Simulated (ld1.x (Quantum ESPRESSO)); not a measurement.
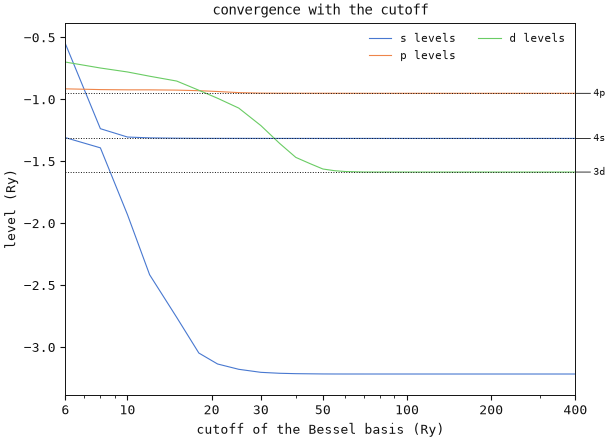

Figure 1. The pseudo-atom Hamiltonian at the reference potential is diagonalised in spherical Bessel functions (20 bohr box) up to the cutoff. Curves: the lowest levels of each channel that holds a bound state. Dotted lines: the all-electron valence levels.

- Ghost states: ghost state below the valence levels: s at -43.8 eV. A ghost is a state of the pseudo-atom that lies below a valence level of its channel, or is bound in a channel without one, and matches no all-electron valence level; bound levels above the valence ones can be real empty states. In Ry: s -3.22.
- Onset of the ghost: the lowest s curve lies clearly below the lowest valence level of its channel from about 10 Ry on and ends at -3.22 Ry.
- All-electron valence levels: 4s: -1.31 Ry; 4p: -0.95 Ry; 3d: -1.59 Ry.

**Pseudopotential generation for V (part 1 of 2)**

- system: vanadium (V, Z = 23), core [Ar], reference valence 3d3 4s0 4p0 (an ion of charge +2), valence charge 5.
- method: TM potential, LDA (PZ), scalar-relativistic, made with ld1.x (Quantum ESPRESSO) 7.5

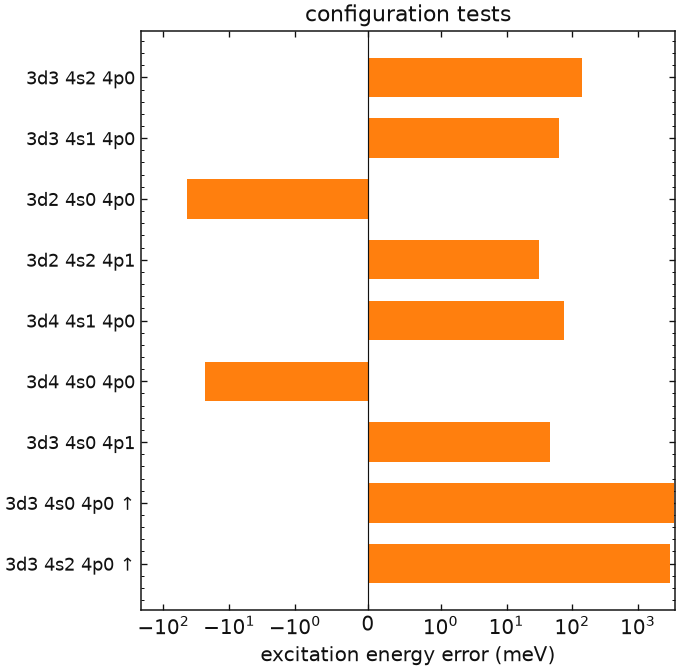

Figure 2. Errors, all-electron minus pseudo, of the energies of valence configurations relative to the unpolarised reference 3d3 4s0 4p0. An arrow marks spin-polarised runs filled by Hund’s rule.

- Worst configuration: 3d3 4s0 4p0 ↑ (charge +2): the error is +3481 meV on an all-electron energy of -1.84 eV relative to the reference, or 1.9e+02 %.
- Configurations within 10 meV and within 50 meV: 0 and 4 of 9.
- Errors in meV: 3d3 4s2 4p0: +140; 3d3 4s1 4p0: +63; 3d2 4s0 4p0: -44; 3d2 4s2 4p1: +31; 3d4 4s1 4p0: +75; 3d4 4s0 4p0: -23; 3d3 4s0 4p1: +45; 3d3 4s0 4p0 ↑: +3481; 3d3 4s2 4p0 ↑: +3099. The potential isn't sound: its ghost test gives ghost state below the valence levels: s at -43.8 eV.

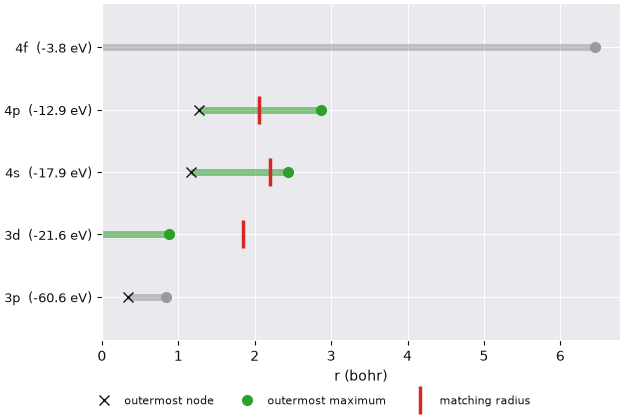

Figure 3. Outer shells of the all-electron reference atom: each bar runs from the outermost node (or the nucleus) to the outermost maximum of u(r); the tick is the radius chosen for the pseudo-wave. Shells without a tick have no pseudo-wave of their own. Levels, nodes and maxima are from ld1.x, scalar-relativistic.

- Radii against the shells: 3d: 1.85 bohr, outside the maximum; 4s: 2.20 bohr, between node and maximum; 4p: 2.05 bohr, between node and maximum.

These pictures come from the run below.

**The input**
```
 &input
   title='V', zed=23., rel=1, dft='PZ', iswitch=3,
   config='[Ar] 3d3 4s0 4p0',
   nld=3, rlderiv=2.40, eminld=-4.0, emaxld=5.0, deld=0.02
 /
 &inputp
   pseudotype=2, tm=.true., lloc=-1, rcloc=1.60,
   nlcc=.false.,
   file_pseudopw='V.UPF', file_wfcaegen='ae.wfc', file_wfcncgen='nc.wfc', file_beta='beta', file_chi='chi'
 /
3
4S  1  0   0.00   0.00  2.20  2.20  0.0
4P  2  1   0.00   0.00  2.05  2.05  0.0
3D  3  2   3.00   0.00  1.85  1.85  0.0
 &test
   configts(1)='3d3 4s0 4p0'
 /
```

**Input of the test run**
```
 &input
   title='V', zed=23., rel=1, dft='PZ', iswitch=2,
   config='[Ar] 3d3 4s0 4p0'
 /
 &test
   file_pseudo='V.UPF', nconf=10,
   configts(1)='3d3 4s0 4p0',
   configts(2)='3d3 4s2 4p0',
   configts(3)='3d3 4s1 4p0',
   configts(4)='3d2 4s0 4p0',
   configts(5)='3d2 4s2 4p1',
   configts(6)='3d4 4s1 4p0',
   configts(7)='3d4 4s0 4p0',
   configts(8)='3d3 4s0 4p1',
   configts(9)='3d3 4s0 4p0', lsdts(9)=1,
   configts(10)='3d3 4s2 4p0', lsdts(10)=1
 /
```

Run as:
```bash
ld1.x < V.in > V.out
```

**Output**
```
     Program LD1 v.7.5
     --------------------------- All-electron run ----------------------------

     V
     scalar relativistic calculation

     atomic number is 23.00
     dft =PZ   lsd =0 sic =0 latt =0  beta=0.20 tr2=1.0E-14
     Exchange-correlation= PZ
                           (   1   1   0   0   0   0   0)
     mesh =1181 r(mesh) = 100.93793 a.u. xmin = -7.00 dx = 0.01250
     1 Ry =  13.60569312 eV, c = 137.03599908

     n l     nl                  e(Ry)          e(Ha)          e(eV)
     1 0     1S 1( 2.00)      -394.5457      -197.2728     -5368.0675
     2 0     2S 1( 2.00)       -45.3915       -22.6957      -617.5828
     2 1     2P 1( 6.00)       -38.1727       -19.0864      -519.3663
     3 0     3S 1( 2.00)        -6.3539        -3.1769       -86.4489
     3 1     3P 1( 6.00)        -4.4519        -2.2259       -60.5710
     3 2     3D 1( 3.00)        -1.5865        -0.7932       -21.5848
     4 0     4S 1( 0.00)        -1.3149        -0.6575       -17.8906
     4 1     4P 1( 0.00)        -0.9510        -0.4755       -12.9390

     final scf error:  5.6E-15 reached in  30 iterations

     Etot =   -1892.463673 Ry,    -946.231837 Ha,  -25748.279986 eV

     Ekin =    1909.048836 Ry,     954.524418 Ha,   25973.932617 eV
     Encl =   -4483.034498 Ry,   -2241.517249 Ha,  -60994.791642 eV
     Eh   =     767.044038 Ry,     383.522019 Ha,   10436.165790 eV
     Exc  =     -85.522049 Ry,     -42.761024 Ha,   -1163.586751 eV

     normalization and overlap integrals

     s(1S/1S) =  1.000000  <r> =   0.0666  <r2> =    0.0060  r(max) =   0.0435
     s(2S/2S) =  1.000000  <r> =   0.3091  <r2> =    0.1129  r(max) =   0.2565
     s(2P/2P) =  1.000000  <r> =   0.2744  <r2> =    0.0928  r(max) =   0.2074
     s(3S/3S) =  1.000000  <r> =   0.9505  <r2> =    1.0431  r(max) =   0.8204
     s(3P/3P) =  1.000000  <r> =   1.0163  <r2> =    1.2174  r(max) =   0.8411
     s(3D/3D) =  1.000000  <r> =   1.3172  <r2> =    2.2225  r(max) =   0.8843
     s(4S/4S) =  1.000000  <r> =   2.7675  <r2> =    8.6625  r(max) =   2.4339
     s(4P/4P) =  1.000000  <r> =   3.2630  <r2> =   12.0993  r(max) =   2.8634

     ------------------------ End of All-electron run ------------------------

     --------------------- Generating NC pseudopotential ---------------------

      Generating local potential from pseudized AE potential:
      Matching radius rcloc =   1.6000

      Local pseudo, rcloc= 1.591 Estimated cut-off energy=     9.23 Ry

      Wfc   4S  rcut= 2.202  Using Troullier-Martins method

      Wfc   4P  rcut= 2.043  Using Troullier-Martins method

      Wfc   3D  rcut= 1.849  Using Troullier-Martins method

     ------------------- End of pseudopotential generation -------------------

     --------------------------- All-electron run ----------------------------

     V
     scalar relativistic calculation

     atomic number is 23.00
     dft =PZ   lsd =0 sic =0 latt =0  beta=0.20 tr2=1.0E-14
     Exchange-correlation= PZ
                           (   1   1   0   0   0   0   0)
     mesh =1181 r(mesh) = 100.93793 a.u. xmin = -7.00 dx = 0.01250
     1 Ry =  13.60569312 eV, c = 137.03599908

     n l     nl                  e(Ry)          e(Ha)          e(eV)
     1 0     1S 1( 2.00)      -394.5457      -197.2728     -5368.0675
     2 0     2S 1( 2.00)       -45.3915       -22.6957      -617.5828
     2 1     2P 1( 6.00)       -38.1727       -19.0864      -519.3663
     3 0     3S 1( 2.00)        -6.3539        -3.1769       -86.4489
     3 1     3P 1( 6.00)        -4.4519        -2.2259       -60.5710
     3 2     3D 1( 3.00)        -1.5865        -0.7932       -21.5848
     4 0     4S 1( 0.00)        -1.3149        -0.6575       -17.8906
     4 1     4P 1( 0.00)        -0.9510        -0.4755       -12.9390

     final scf error:  5.6E-15 reached in  30 iterations

     Etot =   -1892.463673 Ry,    -946.231837 Ha,  -25748.279986 eV

     Ekin =    1909.048836 Ry,     954.524418 Ha,   25973.932617 eV
     Encl =   -4483.034498 Ry,   -2241.517249 Ha,  -60994.791642 eV
     Eh   =     767.044038 Ry,     383.522019 Ha,   10436.165790 eV
     Exc  =     -85.522049 Ry,     -42.761024 Ha,   -1163.586751 eV

     normalization and overlap integrals

     s(1S/1S) =  1.000000  <r> =   0.0666  <r2> =    0.0060  r(max) =   0.0435
     s(2S/2S) =  1.000000  <r> =   0.3091  <r2> =    0.1129  r(max) =   0.2565
     s(2P/2P) =  1.000000  <r> =   0.2744  <r2> =    0.0928  r(max) =   0.2074
     s(3S/3S) =  1.000000  <r> =   0.9505  <r2> =    1.0431  r(max) =   0.8204
     s(3P/3P) =  1.000000  <r> =   1.0163  <r2> =    1.2174  r(max) =   0.8411
     s(3D/3D) =  1.000000  <r> =   1.3172  <r2> =    2.2225  r(max) =   0.8843
     s(4S/4S) =  1.000000  <r> =   2.7675  <r2> =    8.6625  r(max) =   2.4339
     s(4P/4P) =  1.000000  <r> =   3.2630  <r2> =   12.0993  r(max) =   2.8634

     ------------------------ End of All-electron run ------------------------

     Computing logarithmic derivative in   2.38876
     Computing logarithmic derivative in   2.38876
     Computing the partial wave expansion
     R is outside the sphere for l=    0 j= 0.00
     R is outside the sphere for l=    1 j= 0.00
     R is outside the sphere for l=    2 j= 0.00

     ---------------------- Testing the pseudopotential ----------------------

     V
     scalar relativistic calculation

     atomic number is 23.00   valence charge is  5.00
     dft =PZ   lsd =0 sic =0 latt =0  beta=0.20 tr2=1.0E-14
     mesh =1181 r(mesh) = 100.93793 xmin = -7.00 dx = 0.01250

     n l     nl             e AE (Ry)        e PS (Ry)    De AE-PS (Ry)
     3 2     3D   1( 3.00)       -1.58646       -1.58646        0.00000
     1 0     4S   1( 0.00)       -1.31493       -1.31493        0.00000
     2 1     4P   1( 0.00)       -0.95100       -0.95100       -0.00000

     eps = 3.3E-17  iter =  4

     Etot =   -1892.463673 Ry,    -946.231837 Ha,  -25748.279986 eV
     Etotps =   -10.154485 Ry,      -5.077243 Ha,    -138.158812 eV

     Ekin =      22.691457 Ry,      11.345729 Ha,     308.733001 eV
     Encl =     -28.302748 Ry,     -14.151374 Ha,    -385.078506 eV
     Ehrt =       6.113228 Ry,       3.056614 Ha,      83.174706 eV
     Ecxc =      -2.338700 Ry,      -1.169350 Ha,     -31.819633 eV
     Epseu=      -8.317722 Ry,      -4.158861 Ha,    -113.168379 eV

     ---------------------- End of pseudopotential test ----------------------
```

**Output of the test run (extracts)**
```
     ---------------------- Testing the pseudopotential ----------------------

     V
     scalar relativistic calculation

     atomic number is 23.00   valence charge is  5.00
     dft =PZ   lsd =0 sic =0 latt =0  beta=0.20 tr2=1.0E-14
     mesh =1181 r(mesh) = 100.93793 xmin = -7.00 dx = 0.01250

     n l     nl             e AE (Ry)        e PS (Ry)    De AE-PS (Ry)
     3 2     3D   1( 3.00)       -1.58646       -1.58646        0.00000
     1 0     4S   1( 0.00)       -1.31493       -1.31493        0.00000
     2 1     4P   1( 0.00)       -0.95100       -0.95100       -0.00000

     eps = 1.3E-15  iter =  4

     Etot =   -1892.463673 Ry,    -946.231837 Ha,  -25748.279986 eV
     Etotps =   -10.154485 Ry,      -5.077243 Ha,    -138.158813 eV

     Ekin =      22.691457 Ry,      11.345729 Ha,     308.733003 eV
     Encl =     -28.302748 Ry,     -14.151374 Ha,    -385.078508 eV
     Ehrt =       6.113228 Ry,       3.056614 Ha,      83.174706 eV
     Ecxc =      -2.338700 Ry,      -1.169350 Ha,     -31.819633 eV
     Epseu=      -8.317723 Ry,      -4.158861 Ha,    -113.168381 eV

     ---------------------- End of pseudopotential test ----------------------

     ---------------------- Testing the pseudopotential ----------------------

     V
     scalar relativistic calculation

     atomic number is 23.00   valence charge is  5.00
     dft =PZ   lsd =0 sic =0 latt =0  beta=0.20 tr2=1.0E-14
     mesh =1181 r(mesh) = 100.93793 xmin = -7.00 dx = 0.01250

     n l     nl             e AE (Ry)        e PS (Ry)    De AE-PS (Ry)
     3 2     3D   1( 3.00)       -0.39543       -0.39876        0.00333
     1 0     4S   1( 2.00)       -0.35668       -0.36120        0.00452
     2 1     4P   1( 0.00)       -0.11246       -0.11567        0.00321

     eps = 3.5E-15  iter = 10

     Etot =   -1894.116398 Ry,    -947.058199 Ha,  -25770.766454 eV
     Etotps =   -11.817536 Ry,      -5.908768 Ha,    -160.785762 eV
     dEtot_ae =      -1.652725 Ry
     dEtot_ps =      -1.663050 Ry,   Delta E=       0.010325 Ry

     Ekin =      21.459495 Ry,      10.729747 Ha,     291.971300 eV
     Encl =     -34.168816 Ry,     -17.084408 Ha,    -464.890422 eV
     Ehrt =      10.822574 Ry,       5.411287 Ha,     147.248627 eV
     Ecxc =      -3.024367 Ry,      -1.512183 Ha,     -41.148603 eV
     Epseu=      -6.906422 Ry,      -3.453211 Ha,     -93.966664 eV

     ---------------------- End of pseudopotential test ----------------------

     ---------------------- Testing the pseudopotential ----------------------

     V
     scalar relativistic calculation

     atomic number is 23.00   valence charge is  5.00
     dft =PZ   lsd =0 sic =0 latt =0  beta=0.20 tr2=1.0E-14
     mesh =1181 r(mesh) = 100.93793 xmin = -7.00 dx = 0.01250

     n l     nl             e AE (Ry)        e PS (Ry)    De AE-PS (Ry)
     3 2     3D   1( 3.00)       -0.94936       -0.95447        0.00512  !
     1 0     4S   1( 1.00)       -0.82069       -0.82696        0.00628  !
     2 1     4P   1( 0.00)       -0.51586       -0.52079        0.00493

     eps = 1.1E-15  iter =  9

     Etot =   -1893.532739 Ry,    -946.766369 Ha,  -25762.825365 eV
     Etotps =   -11.228155 Ry,      -5.614077 Ha,    -152.766828 eV
     dEtot_ae =      -1.069066 Ry
     dEtot_ps =      -1.073669 Ry,   Delta E=       0.004604 Ry

     Ekin =      22.000631 Ry,      11.000315 Ha,     299.333833 eV
     Encl =     -31.443857 Ry,     -15.721929 Ha,    -427.815476 eV
     Ehrt =       8.357003 Ry,       4.178502 Ha,     113.702822 eV
     Ecxc =      -2.676193 Ry,      -1.338096 Ha,     -36.411457 eV
     Epseu=      -7.465739 Ry,      -3.732869 Ha,    -101.576550 eV

     ---------------------- End of pseudopotential test ----------------------

     ---------------------- Testing the pseudopotential ----------------------

     V
     scalar relativistic calculation

     atomic number is 23.00   valence charge is  5.00
     dft =PZ   lsd =0 sic =0 latt =0  beta=0.20 tr2=1.0E-14
     mesh =1181 r(mesh) = 100.93793 xmin = -7.00 dx = 0.01250

     n l     nl             e AE (Ry)        e PS (Ry)    De AE-PS (Ry)
     3 2     3D   1( 2.00)       -2.73507       -2.73925        0.00418
     1 0     4S   1( 0.00)       -2.03454       -2.03454        0.00000
     2 1     4P   1( 0.00)       -1.59207       -1.66407        0.07200  !

     eps = 5.5E-15  iter =  7

     Etot =   -1890.320566 Ry,    -945.160283 Ha,  -25719.121524 eV
     Etotps =    -8.008129 Ry,      -4.004065 Ha,    -108.956150 eV
     dEtot_ae =       2.143107 Ry
     dEtot_ps =       2.146356 Ry,   Delta E=      -0.003249 Ry

     Ekin =      17.268504 Ry,       8.634252 Ha,     234.949972 eV
     Encl =     -20.223777 Ry,     -10.111889 Ha,    -275.158509 eV
     Ehrt =       2.993046 Ry,       1.496523 Ha,      40.722466 eV
     Ecxc =      -1.511720 Ry,      -0.755860 Ha,     -20.568005 eV
     Epseu=      -6.534182 Ry,      -3.267091 Ha,     -88.902073 eV

     ---------------------- End of pseudopotential test ----------------------

     ---------------------- Testing the pseudopotential ----------------------

     V
     scalar relativistic calculation

     atomic number is 23.00   valence charge is  5.00
     dft =PZ   lsd =0 sic =0 latt =0  beta=0.20 tr2=1.0E-14
     mesh =1181 r(mesh) = 100.93793 xmin = -7.00 dx = 0.01250

     n l     nl             e AE (Ry)        e PS (Ry)    De AE-PS (Ry)
     3 2     3D   1( 2.00)       -0.79771       -0.81173        0.01403  !
     1 0     4S   1( 2.00)       -0.49212       -0.49567        0.00355
     2 1     4P   1( 1.00)       -0.19709       -0.19942        0.00232

     eps = 5.8E-15  iter = 18

     Etot =   -1893.682039 Ry,    -946.841020 Ha,  -25764.856699 eV
     Etotps =   -11.375110 Ry,      -5.687555 Ha,    -154.766250 eV
     dEtot_ae =      -1.218366 Ry
     dEtot_ps =      -1.220624 Ry,   Delta E=       0.002258 Ry

     Ekin =      17.056055 Ry,       8.528027 Ha,     232.059446 eV
     Encl =     -30.216650 Ry,     -15.108325 Ha,    -411.118461 eV
     Ehrt =       9.367409 Ry,       4.683704 Ha,     127.450091 eV
     Ecxc =      -2.650491 Ry,      -1.325245 Ha,     -36.061766 eV
     Epseu=      -4.931433 Ry,      -2.465716 Ha,     -67.095560 eV

     ---------------------- End of pseudopotential test ----------------------

     ---------------------- Testing the pseudopotential ----------------------

     V
     scalar relativistic calculation

     atomic number is 23.00   valence charge is  5.00
     dft =PZ   lsd =0 sic =0 latt =0  beta=0.20 tr2=1.0E-14
     mesh =1181 r(mesh) = 100.93793 xmin = -7.00 dx = 0.01250

     n l     nl             e AE (Ry)        e PS (Ry)    De AE-PS (Ry)
     3 2     3D   1( 4.00)       -0.19306       -0.19237       -0.00069
     1 0     4S   1( 1.00)       -0.29749       -0.30321        0.00571  !
     2 1     4P   1( 0.00)       -0.08375       -0.08935        0.00559  !

     eps = 7.1E-16  iter =  9

     Etot =   -1894.076606 Ry,    -947.038303 Ha,  -25770.225050 eV
     Etotps =   -11.772932 Ry,      -5.886466 Ha,    -160.178897 eV
     dEtot_ae =      -1.612932 Ry
     dEtot_ps =      -1.618446 Ry,   Delta E=       0.005514 Ry

     Ekin =      24.413133 Ry,      12.206566 Ha,     332.157591 eV
     Encl =     -36.401997 Ry,     -18.200998 Ha,    -495.274395 eV
     Ehrt =      11.694708 Ry,       5.847354 Ha,     159.114610 eV
     Ecxc =      -3.248731 Ry,      -1.624365 Ha,     -44.201234 eV
     Epseu=      -8.230045 Ry,      -4.115023 Ha,    -111.975469 eV

     ---------------------- End of pseudopotential test ----------------------

     ---------------------- Testing the pseudopotential ----------------------

     V
     scalar relativistic calculation

     atomic number is 23.00   valence charge is  5.00
     dft =PZ   lsd =0 sic =0 latt =0  beta=0.20 tr2=1.0E-14
     mesh =1181 r(mesh) = 100.93793 xmin = -7.00 dx = 0.01250

     n l     nl             e AE (Ry)        e PS (Ry)    De AE-PS (Ry)
     3 2     3D   1( 4.00)       -0.68067       -0.67946       -0.00121
     1 0     4S   1( 0.00)       -0.71455       -0.72270        0.00815  !
     2 1     4P   1( 0.00)       -0.43594       -0.44606        0.01011  !

     eps = 3.4E-15  iter = 10

     Etot =   -1893.574086 Ry,    -946.787043 Ha,  -25763.387913 eV
     Etotps =   -11.263194 Ry,      -5.631597 Ha,    -153.243567 eV
     dEtot_ae =      -1.110412 Ry
     dEtot_ps =      -1.108709 Ry,   Delta E=      -0.001703 Ry

     Ekin =      25.535620 Ry,      12.767810 Ha,     347.429812 eV
     Encl =     -34.220537 Ry,     -17.110268 Ha,    -465.594124 eV
     Ehrt =       9.464022 Ry,       4.732011 Ha,     128.764572 eV
     Ecxc =      -2.992878 Ry,      -1.496439 Ha,     -40.720178 eV
     Epseu=      -9.049421 Ry,      -4.524711 Ha,    -123.123649 eV

     ---------------------- End of pseudopotential test ----------------------
```

(Continued in part 2.) Outcome of the run: generated, with a ghost state.

Time and hardware: the calculation behind this took 1.7 s on one thread (processor not recorded).
